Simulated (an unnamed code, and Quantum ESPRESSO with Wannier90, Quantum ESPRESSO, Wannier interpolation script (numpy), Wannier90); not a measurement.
**1T CrI2 monolayer: Hall conductivities by two programs**

Aim: run one cell of 1T CrI2 monolayer through two programs and see how far the Hall conductivities agree, and at what cost.

Calculated with the unnamed code, and Quantum ESPRESSO with Wannier90; PBE with U = 3.5 eV on Cr, plane waves, spinors with spin–orbit coupling; Wannier interpolation.

**1. The structure**

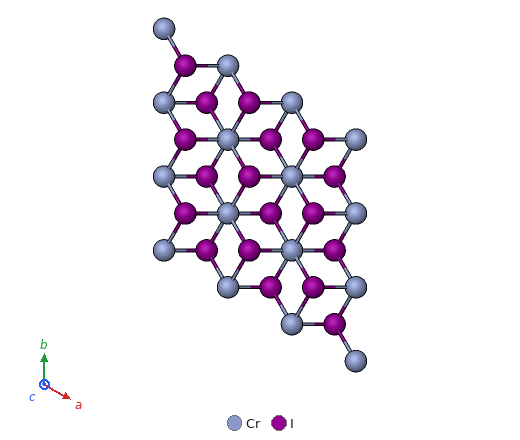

The starting structure, seen from above (chromium light blue, iodine purple). 3×3×1 cells are drawn. Some periodic images of atoms are drawn too.

The cell holds 3 atoms: 1 Cr and 2 I. Cell: a = 3.814 Å, b = 3.814 Å, c = 16.210 Å, α = 90.0°, β = 90.0°, γ = 120.0°. own sheet built from covalent radii, 13 A of vacuum; start for a relaxation. Vacuum lies along c.

 

**2. Coarse relaxation**

The built sheet is only a guess, so atoms and in-plane cell are relaxed first, cheaply: no spin–orbit coupling and a coarse mesh. The height of the cell is held.

File input.yaml:

```yaml
crystal:
  lattice:
    - [3.81416, 0.0, 0.0]
    - [-1.90708, 3.303159, 0.0]
    - [0.0, 0.0, 16.21]
  atoms:
    - { symbol: Cr, position: [0.0, 0.0, 0.5], spin: 3.0 }
    - { symbol: I, position: [0.33333333, 0.66666667, 0.5989564] }
    - { symbol: I, position: [0.66666667, 0.33333333, 0.4010436] }
magnetization:
  spin_polarized: true
kpoints:
  mp_grid: { grid: [5, 5, 1] }
scf:
  occupations: { method: fermi_dirac, width: 0.05 }
  max_iter: 100
hamiltonian:
  xc: pbe
  hubbard: { sites: [{ species: Cr, l: d, u_eff: 3.5 }] }
relax:
  adjacent_minimum: "off"
  f_tol: 0.05
  max_steps: 40
  cell: { fix: [c, alpha, beta] }
```

Command:

```console
> dft run input.yaml --threads 4 --pin off --max-ram 10240MiB --backend cpu --events-out ev --progress --plain --runs-dir out
```

Numbers of over 12 decimals in the logs are rounded to 6 here.

Log:

```text
Cr: projections on atomic orbitals take those of the free atom [Ne] 3s2 3p6 3d5 4s1, of charge +0.00 (hamiltonian.pseudopotentials.projection_atoms); the dataset's partial waves leave at most 7.0e-7 of an orbital's norm unspanned inside its sphere
[...]
F+E_penalty+E_count = -18403.14288227 eV   max|allowed force component| = 4.501e-3 eV/Å   (the final SCF, on the basis selected at the relaxed cell)
  cell:  # Å, volume = 242.7997 Å³
    - [4.158793, 0, 0]
    - [-2.079396, 3.601620, 0]
    - [0, 0, 16.21]
  atoms:
    - { symbol: Cr, position: [0, 0, 0.500000] }
    - { symbol: I, position: [0.333333, 0.666667, 0.601440] }
    - { symbol: I, position: [0.666667, 0.333333, 0.398560] }
[key lines of the parts left out:]
SCF converged after 10 iterations
Magnetization: 4.0000 μB (26.0000 up, 22.0000 down)
Free energy (F): -18403.142882 eV
Fermi energy:    -0.034164 eV
P = ⅓ Tr σ = 0.0214 GPa (0.214 kbar)
```

The job ended after 9.9 s (4 threads of Arm Neoverse V2, shared host; peak memory 0.63 GiB; 34 s of CPU time).

Relaxation path:

```
step  energy less that of the first step (eV)  largest force component (eV/Å)  pressure (GPa)  volume (Å³)
   1                                   0.0000                          1.2043            3.97       204.23
   2                                  -0.3813                          0.2366            0.52       218.26
   3                                  -0.4853                          0.0048            0.10       237.69
   4                                  -0.4869                          0.0082            0.02       240.62
  5*                                  -0.4951                          0.0085            0.09       240.62
   6                                  -0.4960                          0.0045            0.02       242.80
  7*                                  -0.4961                          0.0045            0.02       242.80
```

Relaxation steps marked * repeat the geometry before them on a plane-wave basis chosen anew for their cell, so energy and pressure can jump there.

The run keeps the 12 symmetry operations that it works with, so distortions that break them were not tested.

```csv
cell as run,before,after,change
a (Å),3.814,4.159,+9.0 %
b (Å),3.814,4.159,+9.0 %
```

The atoms that moved most (Å, along periodic axes as changes of fractional coordinates times the final cell, across vacuum about the mean position):

```
atom     dx     dy      dz  length
  I2  0.000  0.000   0.040   0.040
  I3  0.000  0.000  -0.040   0.040
```

The relaxed structure:

```xyz
3
Lattice="4.1588 0.0000 0.0000 -2.0794 3.6016 0.0000 0.0000 0.0000 16.2100" Properties=species:S:1:pos:R:3
Cr    0.0000    0.0000    8.1050
I     0.0000    2.4011    9.7493
I     2.0794    1.2005    6.4607
```

**3. Relaxation**

A finer mesh and a tighter force limit finish the relaxation; a new start also renews the basis for the changed cell.

input.yaml, the sections that differ from step 2:

```yaml
crystal:
  lattice:
    - [4.1587925121, 0.0, 0.0]
    - [-2.0793962561, 3.6016199646, 0.0]
    - [0.0, 0.0, 16.21]
  atoms:
    - { symbol: Cr, position: [0.0, 0.0, 0.5], spin: 3.0 }
    - { symbol: I, position: [0.3333333333, 0.6666666667, 0.6014396084] }
    - { symbol: I, position: [0.6666666667, 0.3333333333, 0.3985603916] }
kpoints:
  mp_grid: { grid: [7, 7, 1] }
relax:
  adjacent_minimum: "off"
  f_tol: 0.01
  max_steps: 60
  cell: { fix: [c, alpha, beta] }
# magnetization, scf, hamiltonian: as in step 2
```

Log:

```text
[...]
Crystal: 3 atoms, lattice volume = 242.800 Å³
Basis set: ecut = 420 eV, 4681 PW (Γ), exchange–correlation on 60×60×240 points (8 copies of the dense FFT grid, shifted against one another)
Bands: 31, of which v1, the nominal top of the filled ones, is band 24 counted from 1 (23 counted from 0)
Symmetry: 12 space group operations
[...]
Occupation matrices written to <dir>
--- Relaxed structure (2 steps of the walk, 2 accepted, 1 SCFs on fresh bases) ---
[...]
cell:  # Å, volume = 243.0946 Å³
    - [4.161318, 2.8884891488418797e-11, 0]
    - [-2.080659, 3.603807, 0]
    - [0, 0, 16.21]
  atoms:
    - { symbol: Cr, position: [0, 0, 0.5] }
    - { symbol: I, position: [0.333333, 0.666667, 0.601597] }
    - { symbol: I, position: [0.666667, 0.333333, 0.398403] }
[key lines of the parts left out:]
SCF converged after 8 iterations
Magnetization: 4.0000 μB (26.0000 up, 22.0000 down)
Free energy (F): -18403.126379 eV
Fermi energy:    -0.073293 eV
P = ⅓ Tr σ = 0.0029 GPa (0.029 kbar)
```

The job ended after 6.5 s (4 threads; peak memory 0.68 GiB).

Little changed from the start: no atom moved by 0.005 Å and no cell edge by 0.1 %.

The relaxations use PAW potentials, the runs below norm-conserving ones.

**4. The state with spin–orbit coupling, the unnamed code**

Without spin–orbit coupling the anomalous Hall conductivity of a collinear magnet vanishes, so the run uses two-component states. It also sets the energy scale for the windows of the Wannier step. With the coupling on, the direction of the moments lowers the symmetry and decides which components may be finite. A path through the zone is solved too, as a test for the model.

Starting order: parallel moments, majority spin along (0.00, 0.00, 1.00).

File input.yaml:

```yaml
crystal:
  lattice:
    - [4.1613175059, 0.0, 0.0]
    - [-2.080658753, 3.6038066733, 0.0]
    - [0.0, 0.0, 16.21]
  atoms:
    - { symbol: Cr, position: [0.0, 0.0, 0.5], spin: 3.0, spin_axis: [0.0, 0.0, 1.0] }
    - { symbol: I, position: [0.3333333333, 0.6666666667, 0.6015973282] }
    - { symbol: I, position: [0.6666666667, 0.3333333333, 0.3984026718] }
kpoints:
  mp_grid: { grid: [6, 6, 1] }
  band_path:
    path:
      - [0.0, 0.0, 0.0]
      - [0.5, 0.0, 0.0]
      - [0.3333333333, 0.3333333333, 0.0]
      - [0.0, 0.0, 0.0]
    npoints: 15
scf:
  occupations: { method: fermi_dirac, width: 0.05 }
  n_extra_bands: 10
  max_iter: 120
hamiltonian:
  xc: pbe
  pseudopotentials: { kind: nc_fr }
  hubbard: { sites: [{ species: Cr, l: d, u_eff: 3.5 }] }
magnetization:
  noncollinear: true
  spin_orbit: true
basis:
  ecutwfc: 1020.0
output:
  write_bands: true
  eigenvalues: true
checkpoint:
  write: ck
```

Log:

```text
Warning: basis.ecutwfc = 1020 eV is below the records' recommended 1278.935154 eV, and the density's cutoff is lower with it unless basis.ecutrho_ratio is high enough to keep the records' density cutoff: compare with a run at a higher cutoff
[...]
Crystal: 3 atoms, lattice volume = 243.095 Å³
Basis set: ecut = 1020 eV, 17989 PW (Γ)
[...]
k-point 0: bands = [... 24 lower, -1.9982, -1.6557, -1.5934, -0.4293, -0.3144, 2.3761, 2.7761, 3.0835, ... 6 higher]
  k-point 1: bands = [... 24 lower, -2.2131, -1.9972, -1.9197, -1.0455, -0.3672, 2.8818, 3.1164, 3.2116, ... 6 higher]
  k-point 2: bands = [... 24 lower, -2.5869, -2.4528, -2.3928, -1.1302, -0.2976, 2.5504, 2.6442, 3.4002, ... 6 higher]
  k-point 6: bands = [... 24 lower, -2.8836, -2.7962, -2.7486, -1.3676, -0.4515, 3.0512, 3.2308, 3.4357, ... 6 higher]
Occupation matrices written to <dir>
[key lines of the parts left out:]
SCF converged after 15 iterations
Magnetization: |M| = 4.0104 μB,  M = (+0.0000, +0.0000, +4.0104) μB
Free energy (F): -3126.080953 eV
Fermi energy:    -0.573786 eV
```

Run time: 77 s. Hardware: 4 threads; peak memory 3.7 GiB; 5.1 min of CPU time.

Read from the output:

| Property | Result |
| --- | --- |
| Fermi energy | -0.5738 eV |
| magnetization | 4.010 μB |

The run ends ferromagnetic, in the typed pattern.

The cutoff lies under the one recommended for these potentials, to save time; total energies need not be converged at it.

**5. Topological invariants**

The run restarts from the converged density, follows the filled states over planes of the zone, and reads parities where the symmetry of the state allows it.

input.yaml, the sections that differ from step 4:

```yaml
kpoints:
  mp_grid: { grid: [6, 6, 1] }
checkpoint:
  read: ck
output:
  topological_invariants: true
# crystal, scf, hamiltonian, magnetization, basis: as in step 4
```

Log:

```text
[...]
Crystal: 3 atoms, lattice volume = 243.095 Å³
Basis set: ecut = 1020 eV, 17989 PW (Γ)
Bands: 38, of which v1, the nominal top of the filled ones, is band 28 counted from 1 (27 counted from 0)
Symmetry: 6 space group operations + 6 with time reversal
[...]
k-points: 7 of 36 (time reversal used)
[...]
smallest direct gap kept (no minimum is searched for): 0.1149 eV, known to 2.1e-4 eV, at k = (0.0000, 0.0000, 0.0000) in reciprocal vectors
  plane       C
  k3 = 0      –   in a cell that reaches it, or an image of one, bands 28 and 29 are not found separated: smallest gap kept 0.1149 eV, known to 2.1e-4 eV, at k = (0.0000, 0.0000, 0.0000) in reciprocal vectors
[key lines of the parts left out:]
Converged-ψ floor refinement (derivative, response, wavefunction or occupation consumer): ⟨swp⟩=10.0  Hψ=1091  notcnv=0
SCF converged after 3 iterations
Magnetization: |M| = 4.0104 μB,  M = (+0.0000, +0.0000, +4.0104) μB
Free energy (F): -3126.080953 eV
Fermi energy:    -0.573730 eV
```

Wall time 57 s (4 threads); peak memory 2.9 GiB.

Planes of the zone:

```
normal   place                         result
    b3  centre  bands touch or are unresolved
```

The lowest 28 bands and the next ones touch, or come too close for this mesh to tell, so no index of the whole zone is read.

**6. Wannier functions**

Hall sums need up to millions of k-points, far too many to solve directly. Wannier functions carry the Hamiltonian from a coarse mesh to any point. States in the frozen window are kept exactly on the mesh, and the wide outer window gives the s and p orbitals states to project on.

Trial orbitals: Cr 4s, Cr 3d, I 5s and I 5p (28 spinor functions). The windows are counted from the Fermi energy of the run before: outer to 10.0 eV above it, frozen to 3.0 eV.

input.yaml: that of step 5 with these lines changed.

```diff
@@ -26,3 +26,21 @@
   read: ck
+  post_process_only: true
 output:
-  topological_invariants: true
+  wannier:
+    kmesh: [4, 4, 1]
+    projections:
+      - { species: Cr, l: s, shell: 4 }
+      - { species: Cr, l: d, shell: 3 }
+      - { species: I, l: s, shell: 5 }
+      - { species: I, l: p, shell: 5 }
+    seedname: w
+    disentanglement:
+      window: [-14.05, 9.43]
+      frozen_window: [-14.05, 2.43]
+      conv_tol: 1.0e-07
+      mix: 1.0
+    minimise: true
+    conv_tol: 1.0e-05
+    max_iter: 1500
+    write_tb: true
+    ahc: { kmesh: [12, 12, 1], sigma_tolerance_s_per_cm: 25.0 }
```

Log:

```text
[...]
davidson cushion auto → off  (block headroom 10 ≥ Hubbard manifold empty extent 5; pin scf.eigensolver.cushion to override)
Crystal: 3 atoms, lattice volume = 243.095 Å³
Basis set: ecut = 1020 eV, 17989 PW (Γ)
Bands: 38, of which v1, the nominal top of the filled ones, is band 28 counted from 1 (27 counted from 0)
Symmetry: 6 space group operations + 6 with time reversal
[...]
WARN: <dir> 362 periodic images of 336 elements of H(R) lie 4.88e-4 to 1.95e-3 Å beyond their element's nearest image, near the 9.77e-4 Å window within which an element is shared among its images; whether they share it moves the interpolated H(k) by 2.6e-2 eV (Frobenius norm, root mean square over the Brillouin zone); at the model's own mesh points H(k) does not change
[key lines of the parts left out:]
Magnetization: |M| = 4.0104 μB,  M = (+0.0000, +0.0000, +4.0104) μB
Free energy (F): -3126.080953 eV
Fermi energy:    -0.573786 eV
```

It took 58 s on 4 threads; peak memory 2.6 GiB.

This step gave:

- gauge-invariant spread: 35.82 Å²
- total spread: 42.25 Å²
- line searches of the spread: 79
- subspace iterations: 29
- mean miss of frozen states between mesh points: 0.01035 eV

**7. Sums over the zone**

Now the model is summed over the zone. Several meshes show the convergence; the finer ones use the symmetry of the state to skip equivalent points.

A script picks the subspace from the projections, lowers the spread by a short descent, and takes spin and orbital operators from the orthonormalised projections. Pairs of states closer than 0.02 eV are damped in the spin and orbital sums (the key broadening serves the optics alone). Meshes are rounded to multiples of the Wannier mesh, and the results are averaged over the point group, which imposes its zeros and equalities. The tops of the windows are set anew from the energies on the Wannier mesh. The cell holds 16.2 Å along the normal, vacuum included. Logs give S/cm of that cell; tables and results give the sheet's conductance, and components with a current or field along the normal have no meaning. The axis is that of the majority spin, which the programs print as a positive magnetization.

File berry.in:

```
seed = w
model = projections
fermi_energy = -0.57379
temperature = 100
threads = 4
electrons = 20
moments = 0.000 0.000 3.546  -0.000 -0.000 -0.067  -0.000 -0.000 -0.067
meshes = 44 44 1  96 96 1  144 144 1
reduce_mesh = true
outer_window = -14.05 9.16
frozen_window = -14.05 2.43
subspace_iterations = 15
spread_steps = 150
start = atomic
broadening = 0.1
plane = -0.5 -0.5 -0.0  1 0 0  0 1 0
plane_points = 61
node_window = 0.2
node_mesh = 14
tight_binding_limit = true
bands_file = bands.tsv
path = 0 0 0  0.5 -0 -0  0.33333333 0.33333333 0  0 0 0
check_window = 1.5
```

Command:

```console
> python berry.py berry.in
```

Log:

```text
Wannier interpolation of Berry-phase quantities

 bands 60, functions 28, k-points 16 (4 4 1), neighbours 8
 states in the outer window: 48 to 51; frozen: 21 to 23
 subspace: Omega_I = 35.8487 A^2 after 15 iterations; least singular value of the projections 4.15e-01; spread descent 150 steps; share on the trial orbitals 0.9889
 total spread 42.2976 A^2
   n      centre (A)                     spread (A^2)
   1   -0.0002    0.0000    8.1050     3.7891
   2    0.0000    0.0001    8.1050     3.9287
   3   -0.0004    0.0001    8.1050     0.7743
   4   -0.0006    0.0000    8.1049     1.0637
   5    0.0004    0.0000    8.1050     0.7658
   6    0.0005    0.0000    8.1050     0.9958
[...]
sums are averaged over 12 operations of the point group (6 with time reversal)
 Fermi level of the model for 20 electrons at 100 K: -0.4590 eV (+115 meV from the typed one)

 bands on the path within 1.5 eV of the Fermi level: miss against the run's own, r.m.s. 15.9 meV, largest 54 meV (224 levels)
 model ready after 2 s

 anomalous Hall conductivity at the Fermi level (S/cm)
   mesh            T = 0: yz          zx          xy    |  T: yz          zx          xy       seconds   points summed
   44   44    1          0.0         0.0        -3.9  |         0.0         0.0        -2.1       0.7      1936
   96   96    1          0.0         0.0        -1.2  |         0.0         0.0        -1.3       0.4       976
  144  144    1          0.0         0.0        -1.6  |         0.0         0.0        -1.2       0.7      2032
 mesh 44 44 1: spin Hall z:xy x:yz y:zx       2.5       1.4      -2.9; orbital      52.6     -30.8     -37.1; Nernst   0.000   0.000  -0.081
 mesh 96 96 1: spin Hall z:xy x:yz y:zx       2.2       1.4      -2.8; orbital      53.2     -30.7     -37.1; Nernst   0.000   0.000  -0.079
 mesh 144 144 1: spin Hall z:xy x:yz y:zx       2.1       1.4      -2.8; orbital      53.2     -30.7     -37.1; Nernst   0.000   0.000  -0.076
 without the off-diagonal position elements, mesh 96 96 1, at T:         0.0         0.0        -0.9
 largest part removed by the averaging on the shifted mesh 44 44 1 (noise of model and mesh): ahc 0, shc 0, ohc 3

 at the Fermi level, T = 100 K: states below 20.000, density of states 0.535 /eV a cell
 anomalous Nernst conductivity yz zx xy (A/(m K)):     0.000     0.000    -0.076
 plasma energies xx yy zz (eV):    0.262    0.262    0.000
 spin moment of the model (muB):    0.000    0.000    3.974
 orbital moment about the atoms (muB):   0.0000   0.0000  -0.0456
 spin Hall conductivity ((hbar/e) S/cm); rows current, columns field
   x         1.7        0.0        0.0
             0.0       -1.7        1.4
             0.0        2.8        0.0
   y         0.0       -1.7       -1.4
            -1.7        0.0        0.0
            -2.8        0.0        0.0
   z         0.0        2.1        0.0
            -2.1        0.0        0.0
             0.0        0.0        0.0
 orbital (atom-centred) Hall conductivity ((hbar/e) S/cm); rows current, columns field
   x       -15.0        0.0        0.0
             0.0       15.0      -30.7
             0.0       37.1        0.0
   y         0.0       15.0       30.7
            15.0        0.0        0.0
           -37.1        0.0        0.0
   z         0.0       53.2        0.0
           -53.2        0.0        0.0
             0.0        0.0        0.0
[...]
curvature map on 61 x 61 points: largest |Omega| x y z (A^2)        1.7        1.9       13.8

 touching points of neighbouring bands within 0.2 eV: 0 found (0 s; the search isn't exhaustive)
    k (fractional)              lower band  E-EF (eV)  Chern number

 done after 6 s
```

It took 5.9 s on 4 threads; peak memory 0.14 GiB; 12 s of CPU time.

Counting electrons on the dense mesh moves the Fermi energy by +115 meV from the typed one; the mesh and smearing of the self-consistent run and the miss of the model all enter. All sums of the script use the moved value.

The model follows the run's bands within 1.5 eV of the Fermi energy to 16 meV r.m.s. and 54 meV at worst, inside the 50 and 400 meV that were set as limits.

On the meshes from coarse to fine the Hall conductance at 100 K reads -0.009, -0.005 and -0.005 e²/h. The value is small.

On the meshes from coarse to fine the spin Hall component z:xy at 100 K reads 0.010, 0.009 and 0.009 (hbar/e) e²/h. The value is small.

T = 100 K, mesh [144, 144, 1]. Table of anomalous Hall conductivity, xy by shift of the Fermi energy, zero at the neutral filling:

```csv
shift of the Fermi energy (eV),"anomalous Hall conductivity, xy (e²/h)"
-1.4,-0.0610
-1.2,-0.0140
-1.0,0.001
-0.8,-0.004
-0.6,-0.0850
-0.4,-0.148
-0.2,-0.132
0.0,-0.00500
0.2,0.014
0.4,0
```

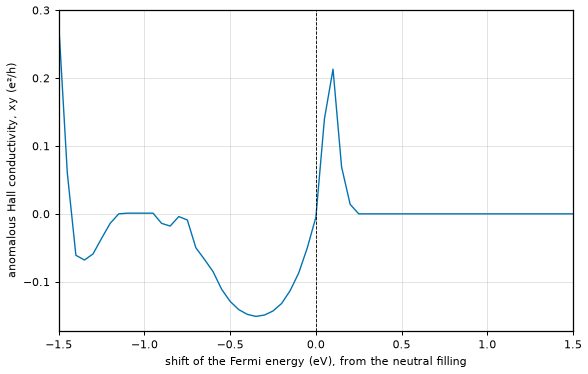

Anomalous Hall conductivity, xy against shift of the Fermi energy.

T = 100 K, mesh [144, 144, 1]. Spin Hall conductivity, z:xy against shift of the Fermi energy, zero at the neutral filling:

```
shift of the Fermi energy (eV)  spin Hall conductivity, z:xy ((hbar/e) e²/h)
                         -1.50                                         0.443
                         -1.25                                         0.039
                         -1.00                                         0.005
                         -0.75                                         0.015
                         -0.50                                         0.077
                         -0.25                                          0.08
                          0.00                                       0.00900
                          0.25                                             0
```

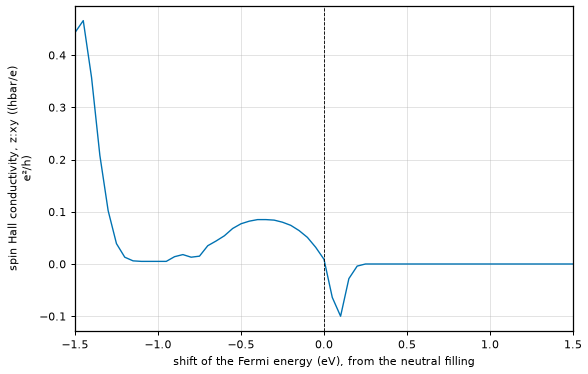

Spin Hall conductivity, z:xy against shift of the Fermi energy.

(Continued in part 2 of 2.)

[Logs and program files are shortened in this print: banners, set-up blocks, solver, clock and traceback lines can be left out without a mark of their own.]

[Logs are printed without paths, hosts, clocks, repeated set-up lines and the standing remarks that a program may print on its own settings, such as how far it seeks lower states.]

[Hosts, paths, dates, database ids (printed as entryN), source tags and the programs' standing remarks are cut or masked in the printed files.]

[Where a cell is said to come from a database of computed structures, the database is the Materials Project.]

[Lattice constants of own cells that a recipe calls measured were typed without a cited source.]

[This study's Quantum ESPRESSO runs used version 7.5.]
